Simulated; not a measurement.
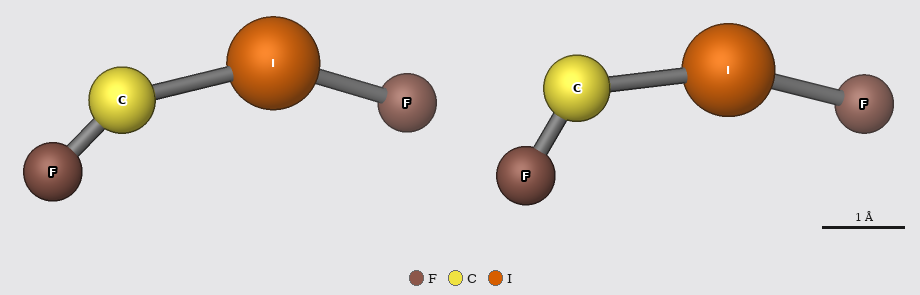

Two geometries of CIF2 (charge +1), drawn at one scale. One is the start of a relaxation, the other its converged end. The picture is a ball-and-stick view, seen at a tilt.

Method: RKS PBE-D4/def2-SVP. Set-up: force threshold 0.03 eV/Å; at most 250 steps.

**Which geometry has the lower energy?**

The left one is the relaxed one. After 7 accepted moves (8 points after the start) the energy has fallen by 10.2 kcal/mol. Largest force component: 2 eV/Å at the start, 0.0078 eV/Å at the end. The line search rejected the trial step at point 7 of the run, counted from 0. An F atom moves most after the best rigid fit: 0.18 Å. Largest moves by element: F 0.18 Å, C 0.16 Å, I 0.11 Å. Among the contacts that change: C–I 1.987 → 2.022 Å, F–I 1.990 → 1.963 Å, C–F 1.254 → 1.230 Å. Among the angles between lasting bonds that change: F–C–I 122.9° → 143.4°, F–I–C 158.0° → 150.5°. Cost: 7.5 s on 2 threads of Intel Xeon Platinum 8259CL @ 2.50GHz (shared host).
